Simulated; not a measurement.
# PdCl4: from a guess to a relaxed structure, part 3 of 3

The task: take a trial cell of PdCl4 to zero force and stress.

DFT PBE, scalar-relativistic, plane waves, PAW. Earlier steps stand in the parts before.

### 5 Relaxation repeated from the relaxed cell

File input.yaml:

```yaml
crystal:
  lattice:
    - [4.2334643037, 0.0, 0.0]
    - [0.0, 4.2334643037, 0.0]
    - [0.0, 0.0, 7.1569369805]
  atoms:
    - { symbol: Pd, position: [0.0, 0.0, 0.0] }
    - { symbol: Cl, position: [0.5, 0.0, 0.2135328469] }
    - { symbol: Cl, position: [0.0, 0.5, 0.7864671531] }
    - { symbol: Cl, position: [0.5, 0.0, 0.7864671531] }
    - { symbol: Cl, position: [0.0, 0.5, 0.2135328469] }
basis:
  ecutwfc: 420
kpoints:
  mp_grid: { grid: [10, 10, 6] }
hamiltonian:
  xc: pbe
scf:
  occupations: { method: gaussian, width: 0.1 }
output:
  forces: true
  stress: true
  eigenvalues: true
  write_density: true
  write_potential: true
  elf: true
  volumetric_format: npy
relax:
  adjacent_minimum: "off"
  f_tol: 0.01
  max_steps: 80
  cell: { stress_tol: 0.05 }
```

Command:

```sh
> dft run input.yaml --threads 1 --pin off --max-ram 2048MiB --backend cpu --events-out ev --progress --plain --runs-dir out
```

What it wrote, cut to the lines that bear on the results:

```text
Warning: RAYON_NUM_THREADS=1 ignored (pool sized by the plan → 1); use --threads N
[...]
Pseudopotentials: kind: paw
Pseudopotential: Pd, paw, valence charge 18, recommended cutoff 420 eV (normal), Pd.paw
Pseudopotential: Cl, paw, valence charge 7, recommended cutoff 420 eV (normal), Cl.paw
Functional definition: PBE
[...]
Crystal: 5 atoms, lattice volume = 128.268 Å³
[...]
  F+E_penalty+E_count = -11290.08439817 eV   max|allowed force component| = 3.846e-4 eV/Å   (the final SCF, on the basis selected at the relaxed cell)
  cell:  # Å, volume = 128.2682 Å³
    - [4.2334643037, 0.0, 0.0]
    - [0.0, 4.2334643037, 0.0]
    - [0.0, 0.0, 7.1569369805]
  atoms:
    - { symbol: Pd, position: [0.0, 0.0, 0.0] }
    - { symbol: Cl, position: [0.5, 0.0, 0.21353284690000002] }
    - { symbol: Cl, position: [0.0, 0.5, 0.7864671531000001] }
    - { symbol: Cl, position: [0.5, 0.0, 0.7864671531000001] }
    - { symbol: Cl, position: [0.0, 0.5, 0.21353284690000002] }
```

Wall time 34 s (1 thread of Arm Neoverse V2, shared host); peak memory 0.51 GiB.

Step by step:

| step | energy from step 1 (eV/cell) | largest force component (eV/Å) | pressure (GPa) | volume (Å³) |
| --- | --- | --- | --- | --- |
| 1 | 0.0000 | 0.0004 | -0.01 | 128.27 |
| 2 | 0.0000 | 0.0004 | -0.01 | 128.27 |

Step 1 is the start. Step 2 repeats the geometry before it on a plane-wave basis chosen anew for that cell, so its energy need not be comparable with the rows above.

|  | before | after | change |
| --- | --- | --- | --- |
| a (Å) | 4.233 | 4.233 | 0.0 % |
| b (Å) | 4.233 | 4.233 | 0.0 % |
| c (Å) | 7.157 | 7.157 | 0.0 % |
| volume (Å³/atom) | 25.65 | 25.65 | 0.0 % |
| shortest distance (Å) | 2.611 | 2.611 | 0.0 % |
| space group (0.01 Å) | P4/mmm | P4/mmm | same |

Forces and stress were held to the start's 16 operations: a distortion of lower symmetry was not tested.

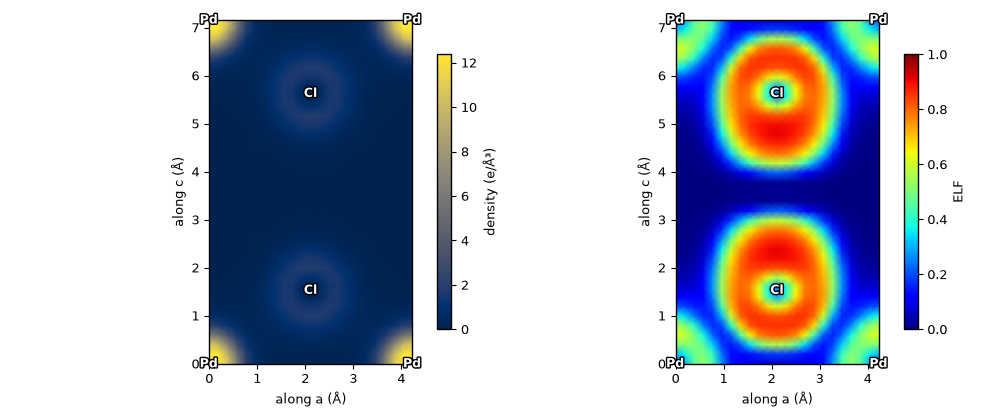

Density (left) and ELF (right) in a lattice plane of the grid's cell (edges 4.23 and 7.16 Å, at 0.000 of the third edge), which holds Pd and Cl. Only atoms in the plane are labelled; the density scale stops at 12.38 e/Å³. Both are smooth fields of the valence electrons: close to the nuclei they are not physical.

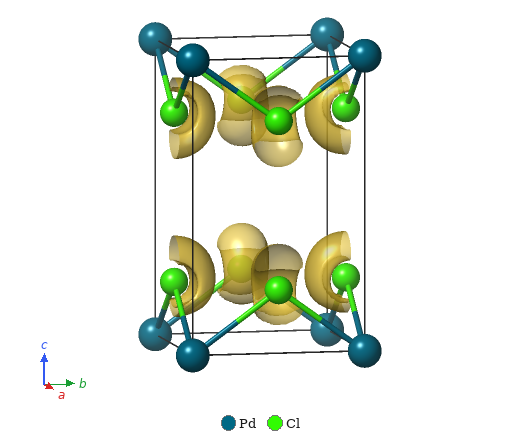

Surface of ELF = 0.85, drawn in one cell.

Maxima of ELF outside the ion cores: 0.91 beside Cl, off the lines to its neighbours, 0.8 Å from Cl.

### 6 Summary of results

This closing draws on all 3 parts. Changes of volume or cell count from the first structure of part 1.

```
                                                              quantity                                                                      value
                                symmetry at the end (tolerance 0.05 Å)                                               space group P4/mmm (No. 123)
                                                     conventional cell  a = 4.233 Å, b = 4.233 Å, c = 7.157 Å, α = 90.00°, β = 90.00°, γ = 90.00°
                                                                volume                                                              25.65 Å³/atom
energy over the elements (uncorrected; H, N, O, F and Cl as molecules)                                                              +0.11 eV/atom
                                                       gap on the mesh                                                               none (metal)
```

In words: The space group P4/mmm (No. 123) is kept, and the volume per atom grows by 20.7 % from the first guess. With a positive formation energy it can't be a ground state. No finished test with a distortion of lower symmetry is shown, so the end may be a saddle point. Layers here are held mostly by dispersion, which this level lacks, so their spacing and the stiffness across them are unreliable there. Other magnetic orders were not searched.
